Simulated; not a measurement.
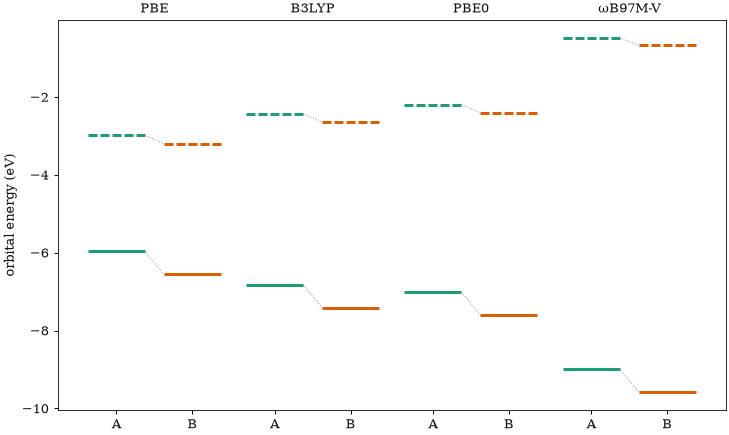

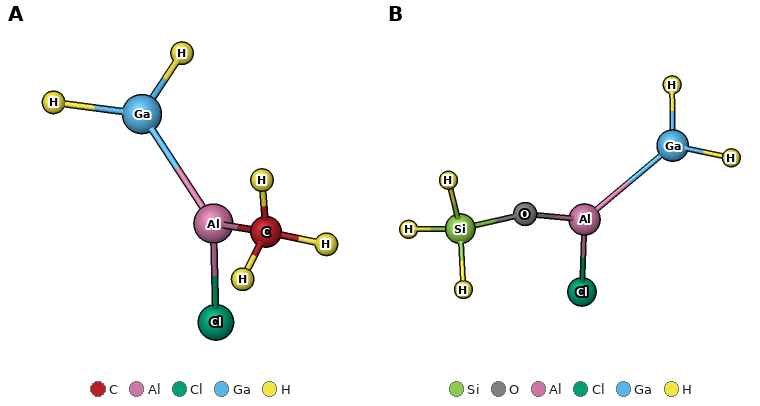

One change: A, CH₅AlClGa (SMILES [CH3][Al]([Cl])[GaH2]), becomes B, GaAlSiH₅OCl (SMILES [SiH3][O][Al]([Cl])[GaH2]). CH₃ on Al is replaced by SiH₃O (bound through O). HOMO (solid) and LUMO (dashed) computed in def2-TZVPP at PBE0-D4/def2-TZVP geometries, both minima by their frequencies, gas phase.

**What does the change do to HOMO and LUMO?**

PBE: the HOMO falls by 0.59 eV, the LUMO falls by 0.23 eV, and the separation goes from 2.99 to 3.35 eV. B3LYP: the HOMO falls by 0.58 eV, the LUMO falls by 0.21 eV, and the separation goes from 4.39 to 4.77 eV. PBE0: the HOMO falls by 0.60 eV, the LUMO falls by 0.21 eV, and the separation goes from 4.81 to 5.20 eV. ωB97M-V: the HOMO falls by 0.61 eV, the LUMO falls by 0.19 eV, and the separation goes from 8.50 to 8.91 eV.

**Do the functionals agree on the effect?**

They agree on the direction for both levels; the HOMO shift lies between −0.61 and −0.58 eV and the LUMO shift between −0.23 and −0.19 eV, while the separations themselves differ by up to 5.6 eV between functionals.

Known limits of this run: one conformer of each flexible molecule.
